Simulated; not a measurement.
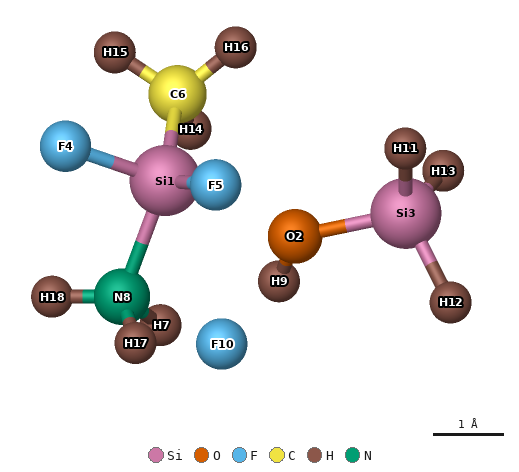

CH$_{10}$F$_{3}$NOSi$_{2}$, before the constrained relaxation. Style: ball-and-stick. Shown face on.

The reaction that was planned forms Si1–N8, H7–F10, O2–H9 and breaks Si1–O2, H7–N8, H9–F10 (atoms numbered from 1 in input order).

These are results of an electronic-structure code, RKS PBE0-D4/def2-SVP, not measurements.

Input file:
```yaml
crystal:
  periodic: [false, false, false]
  atoms:
    - {symbol: Si, position_ang: [0.217400, 0.699700, 0.979700]}
    - {symbol: O, position_ang: [-0.089900, -0.936600, -0.354100]}
    - {symbol: Si, position_ang: [0.693200, -2.344000, -0.687600]}
    - {symbol: F, position_ang: [0.350900, 1.865900, 2.129700]}
    - {symbol: F, position_ang: [0.492900, -0.480900, 2.029200]}
    - {symbol: C, position_ang: [1.317600, 1.419300, -0.369300]}
    - {symbol: H, position_ang: [-1.905900, 0.640100, -0.276600]}
    - {symbol: N, position_ang: [-1.582800, 0.907300, 0.802000]}
    - {symbol: H, position_ang: [-0.839500, -0.648100, -0.972800]}
    - {symbol: F, position_ang: [-2.004900, 0.123700, -1.467900]}
    - {symbol: H, position_ang: [1.683000, -2.473800, 0.372200]}
    - {symbol: H, position_ang: [-0.320300, -3.396900, -0.666600]}
    - {symbol: H, position_ang: [1.312000, -2.193200, -2.005600]}
    - {symbol: H, position_ang: [0.807300, 1.455800, -1.326200]}
    - {symbol: H, position_ang: [1.631100, 2.424600, -0.108300]}
    - {symbol: H, position_ang: [2.208400, 0.814300, -0.502500]}
    - {symbol: H, position_ang: [-2.093700, 0.268800, 1.405500]}
    - {symbol: H, position_ang: [-1.876900, 1.854000, 1.019400]}
basis:
  gaussian: {orbitals: def2-SVP}
hamiltonian: {xc: pbe0, dispersion: d4}
relax: {f_tol: 0.04, max_steps: 150, escape_saddle: false, constraints: [{distance: [0, 7]}, {distance: [6, 9]}, {distance: [1, 8]}, {distance: [0, 1]}, {distance: [6, 7]}, {distance: [8, 9]}]}
```

Launched with:
```bash
dft run in.yaml --threads 4 --pin off --events-out ev --progress --plain --max-ram 46080MiB --backend cuda --devices 0, --max-vram 37GiB
```

> Where does the constrained relaxation end?

The atom that moves furthest after the best rigid fit is H13 (1.21 Å). By element the largest moves are H 1.21 Å, F 0.78 Å, Si 0.19 Å, N 0.17 Å, O 0.17 Å, C 0.16 Å. Near-neighbour distances that change, for instance: Si1–C6 1.884 → 1.843 Å, O2–Si3 1.645 → 1.684 Å, Si3–H11 1.456 → 1.489 Å, Si1–F5 1.603 → 1.630 Å. Bond angles that change, for instance: Si3–O2–H9 118.1° → 125.3°, F5–Si1–C6 130.5° → 123.6°, F5–Si1–N8 108.5° → 113.7°. Among other motions, groups turn about O2–Si3 by about 55°. Over 16 geometry steps the energy falls by 0.298 eV. Largest force component left free by the constraints: 1.2 eV/Å at the start, 0.029 eV/Å at the end. The forces were under the threshold at step 12 (counted from 0), but the run went on from there.

Final geometry:

```xyz
18

Si    0.1978    0.6901    0.9880
O    -0.0548   -0.8333   -0.4839
Si    0.5840   -2.3902   -0.5423
F     0.1580    1.7797    2.2198
F     0.6694   -0.5988    1.8671
C     1.2682    1.5209   -0.2618
H    -1.7154    0.8293   -0.4452
N    -1.5992    0.7650    0.7043
H    -0.6056   -0.3980   -1.2154
F    -1.5079    0.6650   -1.7202
H     2.0448   -2.3314   -0.2577
H    -0.1005   -3.2603    0.4556
H     0.3438   -2.9194   -1.9158
H     0.6597    1.6392   -1.1725
H     1.6125    2.4997    0.0975
H     2.1358    0.8951   -0.5158
H    -2.0679   -0.0965    0.9879
H    -2.0229    1.5438    1.2103
```

The end point in the same view:

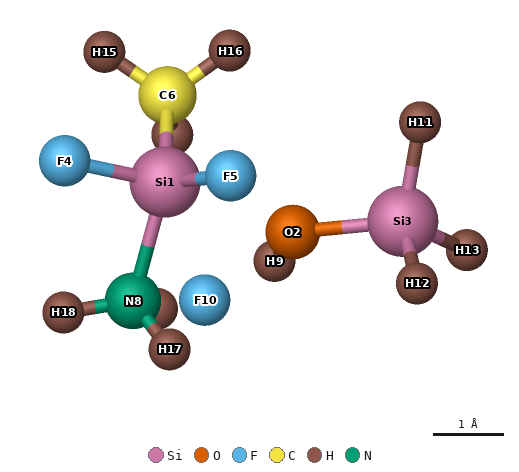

The PBE0-D4/def2-SVP run behind this (18 atoms in its input) took 28 s (wall time) on one NVIDIA H100 GPU, with 4 threads of AMD EPYC 7R13. The host and GPU were shared with other jobs. The program was a development build.
